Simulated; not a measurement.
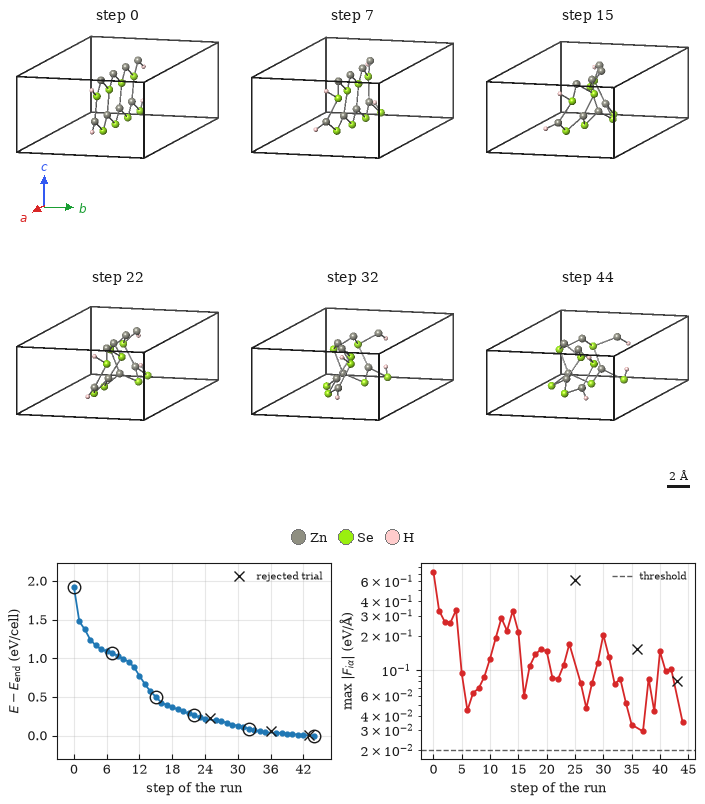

Frames of a relaxation of a wire of composition Zn2HSe2, marked on the history of the run. The picture is a ball-and-stick view of the cell of the calculation, with the vacuum cut short, seen slightly off an axis.

Case: armchair ribbon, 8 formula units a period, edges capped with H.

Method: DFT PBEsol, scalar-relativistic, plane waves, PAW.

Input file:
```yaml
crystal:
  lattice:
    - [25.8, 0.0, 0.0]
    - [0.0, 9.5, 0.0]
    - [0.0, 0.0, 6.9806803621]
  atoms:
    - { symbol: Zn, position: [0.7733729051, 0.4895073795, 0.3333333333] }
    - { symbol: Zn, position: [0.6171598165, 0.4895073795, 0.3333333333] }
    - { symbol: Zn, position: [0.6952663608, 0.4895073795, 0.8333333333] }
    - { symbol: Zn, position: [0.4609467278, 0.4895073795, 0.3333333333] }
    - { symbol: Zn, position: [0.5390532722, 0.4895073795, 0.8333333333] }
    - { symbol: Zn, position: [0.3047336392, 0.4895073795, 0.3333333333] }
    - { symbol: Zn, position: [0.3828401835, 0.4895073795, 0.8333333333] }
    - { symbol: Zn, position: [0.2266270949, 0.4895073795, 0.8333333333] }
    - { symbol: Se, position: [0.6952663608, 0.5104926205, 0.1666666667] }
    - { symbol: Se, position: [0.7733729051, 0.5104926205, 0.6666666667] }
    - { symbol: Se, position: [0.5390532722, 0.5104926205, 0.1666666667] }
    - { symbol: Se, position: [0.6171598165, 0.5104926205, 0.6666666667] }
    - { symbol: Se, position: [0.3828401835, 0.5104926205, 0.1666666667] }
    - { symbol: Se, position: [0.4609467278, 0.5104926205, 0.6666666667] }
    - { symbol: Se, position: [0.2266270949, 0.5104926205, 0.1666666667] }
    - { symbol: Se, position: [0.3047336392, 0.5104926205, 0.6666666667] }
    - { symbol: H, position: [0.8252116513, 0.5034351316, 0.222717877] }
    - { symbol: H, position: [0.1747883487, 0.5034351316, 0.722717877] }
    - { symbol: H, position: [0.8225361031, 0.4972837202, 0.7715729381] }
    - { symbol: H, position: [0.1774638969, 0.4972837202, 0.2715729381] }
basis:
  ecutwfc: 420
kpoints:
  mp_grid: { grid: [1, 1, 5] }
hamiltonian:
  xc: pbesol
scf:
  occupations: { method: gaussian, width: 0.05 }
output:
  forces: true
  stress: true
  eigenvalues: true
  populations: true
  write_density: true
  write_potential: true
  elf: true
  volumetric_format: npy
relax:
  adjacent_minimum: "off"
  f_tol: 0.02
  max_steps: 45
  cell: { fix: [a, b, alpha, beta, gamma], stress_tol: 0.03 }
```

Command:
```bash
dft run input.yaml --threads 4 --pin off --max-ram 11264MiB --backend cpu --events-out ev --progress --plain --runs-dir out
```

**Describe the path.**

The relaxation stopped without meeting its thresholds, so the last structure isn't shown to be converged. It used up its limit of 45 steps. The largest moves relative to the layer's centre, 3.14 Å, are those of Se11 and Se14. By element the largest moves are Se 3.14 Å, H 2.93 Å, Zn 1.94 Å. Along the periodic axis the drawn cell goes c 6.981 → 5.890 Å (−15.6 %). Some distances before and after: Zn1–Se10 2.335 → 2.455 Å, Zn1–Se9 2.335 → 2.398 Å, Zn3–Se10 2.335 → 2.386 Å, Zn2–Se12 2.335 → 2.381 Å. Among the angles between lasting bonds that change: Zn4–Se14–Zn5 119.3° → 86.5°, Zn5–Se14–Zn7 119.3° → 89.1°, Zn6–Se16–Zn8 119.3° → 94.1°. The energy falls by 1.926 eV per cell of the calculation in 41 accepted moves (44 points after the start). Largest force component: 0.73 eV/Å at the start, 0.035 eV/Å at the end. The line search rejected the trial steps at points 25, 36, 43 of the run. From step 0 to 7: H atoms move most (1.07 Å), energy −0.858 eV per cell of the calculation. From step 7 to 15: Se atoms move most (1.13 Å), energy −0.567 eV per cell of the calculation. From step 15 to 22: H atoms move most (1.32 Å), energy −0.242 eV per cell of the calculation. From step 22 to 32: H atoms move most (1.33 Å), energy −0.173 eV per cell of the calculation. From step 32 to 44: H atoms move most (1.42 Å), energy −86.7 meV per cell of the calculation.

```tsv
step	E − E(0), meV/atom	largest force component, eV/Å	note
0	0.00	0.7275	
1	-22.58	0.3330	
2	-27.71	0.2658	
3	-34.30	0.2611	
4	-38.06	0.3361	
5	-40.52	0.0944	
6	-41.74	0.0447	
7	-42.89	0.0634	
8	-44.69	0.0698	
9	-46.60	0.0882	
10	-48.55	0.1267	
12	-57.68	0.2860	
14	-67.81	0.3302	
15	-71.25	0.2168	
17	-76.64	0.1087	
19	-79.47	0.1529	
21	-82.08	0.0865	
23	-84.57	0.1111	
24	-85.60	0.1699	
26	-86.60	0.0778	
28	-87.97	0.0770	
30	-90.03	0.2041	
31	-90.82	0.1309	
33	-92.84	0.0841	
35	-94.25	0.0336	
37	-94.60	0.0293	
39	-95.21	0.0438	
40	-95.48	0.1463	
42	-96.09	0.1019	
44	-96.32	0.0353
```

Time and hardware: the PBEsol cell relaxation behind this (20 atoms in its input) lasted 7.4 min of wall time on 4 threads of AMD EPYC 9R45 (Zen 5), with a peak memory of 3.2 GiB. The host was shared, so the time is rough. The program was a development build.
